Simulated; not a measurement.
## Electronic structure of Ti3C2OF in real space

The calculation's input:

```
crystal:
  lattice:
    - [6.1, 0.0, 0.0]
    - [-3.05, 5.2827549631, 0.0]
    - [0.0, 0.0, 25.1]
  atoms:
    - { symbol: Ti, position: [0.0, 0.0, 0.5] }
    - { symbol: C, position: [0.1666666667, 0.3333333333, 0.5490039841] }
    - { symbol: C, position: [0.3333333333, 0.1666666667, 0.4509960159] }
    - { symbol: Ti, position: [0.3333333333, 0.1666666667, 0.5928286853] }
    - { symbol: Ti, position: [0.1666666667, 0.3333333333, 0.4071713147] }
    - { symbol: O, position: [0.0, 0.0, 0.63187251] }
    - { symbol: O, position: [0.0, 0.0, 0.36812749] }
    - { symbol: Ti, position: [0.0, 0.5, 0.5] }
    - { symbol: C, position: [0.1666666667, 0.8333333333, 0.5490039841] }
    - { symbol: C, position: [0.3333333333, 0.6666666667, 0.4509960159] }
    - { symbol: Ti, position: [0.3333333333, 0.6666666667, 0.5928286853] }
    - { symbol: Ti, position: [0.1666666667, 0.8333333333, 0.4071713147] }
    - { symbol: O, position: [0.0, 0.5, 0.63187251] }
    - { symbol: F, position: [0.0, 0.5, 0.3585657371] }
    - { symbol: Ti, position: [0.5, 0.0, 0.5] }
    - { symbol: C, position: [0.6666666667, 0.3333333333, 0.5490039841] }
    - { symbol: C, position: [0.8333333333, 0.1666666667, 0.4509960159] }
    - { symbol: Ti, position: [0.8333333333, 0.1666666667, 0.5928286853] }
    - { symbol: Ti, position: [0.6666666667, 0.3333333333, 0.4071713147] }
    - { symbol: F, position: [0.5, 0.0, 0.6414342629] }
    - { symbol: O, position: [0.5, 0.0, 0.36812749] }
    - { symbol: Ti, position: [0.5, 0.5, 0.5] }
    - { symbol: C, position: [0.6666666667, 0.8333333333, 0.5490039841] }
    - { symbol: C, position: [0.8333333333, 0.6666666667, 0.4509960159] }
    - { symbol: Ti, position: [0.8333333333, 0.6666666667, 0.5928286853] }
    - { symbol: Ti, position: [0.6666666667, 0.8333333333, 0.4071713147] }
    - { symbol: F, position: [0.5, 0.5, 0.6414342629] }
    - { symbol: F, position: [0.5, 0.5, 0.3585657371] }
  periodic: [true, true, false]
scf:
  occupations: { method: gaussian, width: 0.05 }
  n_extra_bands: 6
output:
  forces: true
  stress: true
  write_density: true
  write_potential: true
  elf: true
  volumetric_format: npy
kpoints:
  mp_grid: { grid: [5, 5, 1] }
hamiltonian:
  xc: pbe
relax:
  f_tol: 0.02
  max_steps: 100
  cell: { stress_2d_tol: 0.1 }
```

Launched as:

```sh
dft run input.yaml --threads 8 --pin off --max-ram 24576MiB --backend cpu --events-out ev --progress --plain --runs-dir out
```

The fields are those of the relaxed geometry.

Computed without spin polarisation.

Computed with DFT PBE, scalar-relativistic, plane waves, PAW.

Core electrons are frozen (PAW), and the valence fields are smoothed inside the atomic spheres.

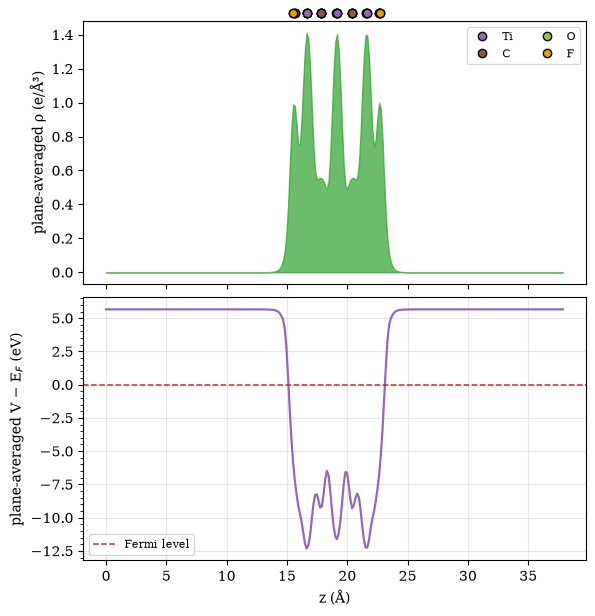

Figure 1. Plane average of the electrostatic potential (local pseudopotential plus Hartree) felt by an electron and of the valence electron density across the slab. Circles mark the heights of the atoms.

Question: How far below the vacuum level is the Fermi level?

Answer: The potential is flat in the vacuum, 5.66 eV above the Fermi level; this is the work function, the same on both faces.

Question: What are the slab's thickness and the vacuum gap?

Answer: The outermost nuclei are 7.3 Å apart, in 7 atomic planes; the rest of the cell's height, 30.7 Å, is vacuum.

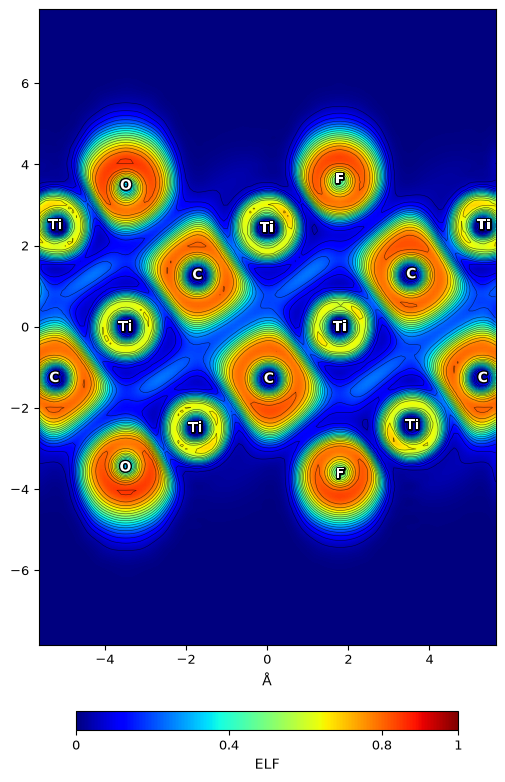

Figure 2. Electron localisation function on the (110) plane of the calculation cell, a cut from vacuum to vacuum.

Question: What does the map show?

Answer: The plane passes through Ti, O, C and F nuclei. Ti–O (1.99 Å): the ELF peaks at about 0.80 in the valence shell of O, 0.6 Å from its nucleus, and is about 0.20 at the midpoint (no localised pair shows between them). Ti–C (2.08 Å): the ELF peaks at about 0.80 in the valence shell of C, 0.7 Å from its nucleus, and is about 0.30 at the midpoint. Ti–F (2.15 Å): the ELF peaks at about 0.80 in the valence shell of F, 0.6 Å from its nucleus, and drops to about 0.10 between the two atoms: no shared electron pair shows on this line. Ti–C (2.17 Å): the ELF peaks at about 0.80 in the valence shell of C, 0.7 Å from its nucleus, and is about 0.25 at the midpoint. The features right at Ti lie inside the PAW spheres, where the map follows smoothed inner orbitals and isn't to be read closely.

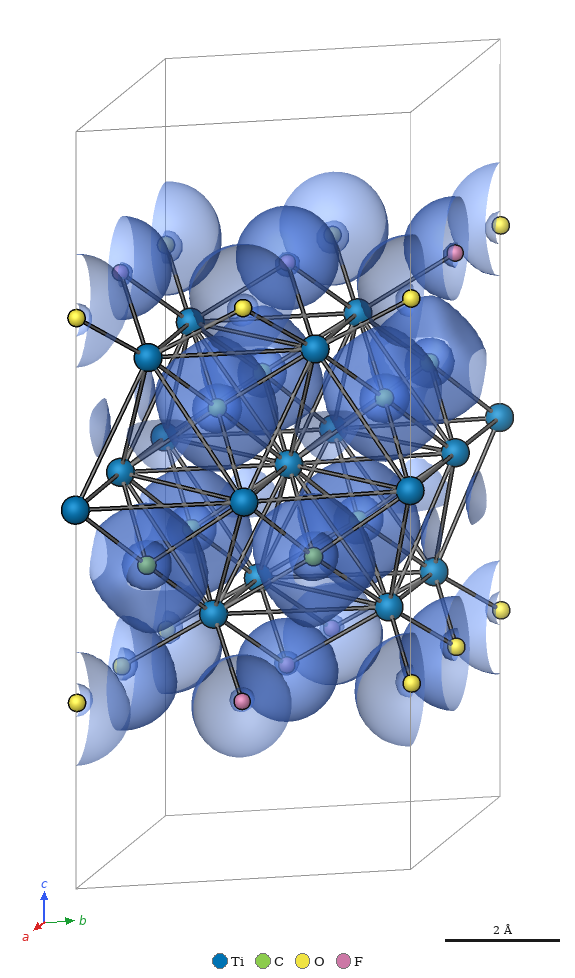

Figure 3. Isosurface of the ELF at 0.6 (blue), seen slightly off an axis. Core shells and regions of very low density are left out. Sticks mark near contacts.

Question: Describe the localisation domains.

Answer: The ELF exceeds this value in eight regions wrapped around C (the valence shell of each), four regions wrapped around F (the valence shell of each) and four regions wrapped around O (the valence shell of each), counted in one cell of 28 atoms. Counts are for one cell; the picture repeats the cell along the surface. Along the contacts the grid gives the following. Ti–O (1.96 Å): the ELF peaks at about 0.80 in the valence shell of O, 0.6 Å from its nucleus, and is about 0.20 at the midpoint: no shared electron pair shows on this line. Ti–C (2.07 Å): the ELF peaks at about 0.80 in the valence shell of C, 0.7 Å from its nucleus, and is about 0.30 at the midpoint.

Question: Does the calculation give a band gap?

Answer: It is gapless in this calculation (a metal or semimetal).

Run time: the PBE cell relaxation behind this (28 atoms in its input) took 5.1 min of wall time on 8 threads of AMD EPYC 7R43 (Zen 3), with a peak memory of 5.7 GiB. The host was shared, so the time is rough. The program was a development build.
